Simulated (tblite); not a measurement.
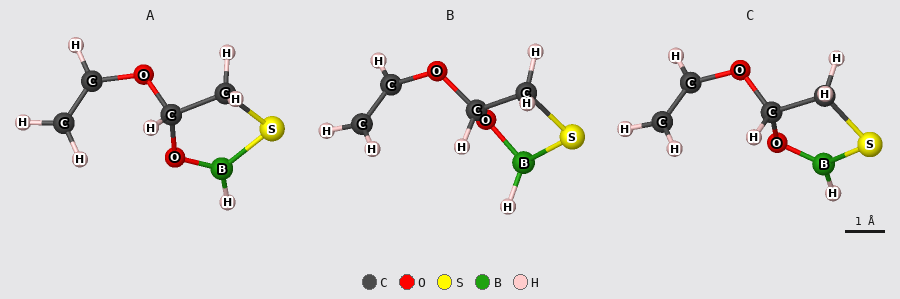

3 geometries from one relaxation of C$_{4}$H$_{7}$BO$_{2}$S, in shuffled order. A ball-and-stick model, seen at a tilt.

Level of theory: GFN2-xTB geometry optimisation, gas phase in tblite. 

Question: Put them in the order of the run, from the start to the converged end.

Answer: B, C, A. They are steps 0, 17, 83, at +45.2 kcal/mol, +5.01 kcal/mol relative to the last. Over 83 geometry steps the energy falls by 45.2 kcal/mol. The atom that moves furthest after the best rigid fit is an O atom (1.26 Å). By element the largest moves are O 1.26 Å, H 0.90 Å, S 0.38 Å, B 0.35 Å, C 0.30 Å. Among the contacts that change: B–O 1.477 → 1.337 Å, B–S 1.918 → 1.787 Å, B–H 1.206 → 1.160 Å, C–O 1.438 → 1.396 Å. Bond angles that change, for instance: S–B–O 98.1° → 113.5°, C–O–B 106.9° → 117.3°, C–C–S 100.0° → 107.7°. Groups turn about C–O by about 70°, C–O by about 65°, C–C by about 40°.

The GFN2-xTB geometry optimisation behind this (15 atoms in its input) took 0.56 s (wall time) on one thread of Arm Neoverse V1, with a peak memory of 0.18 GiB. The host was shared with other jobs, which can slow a run.
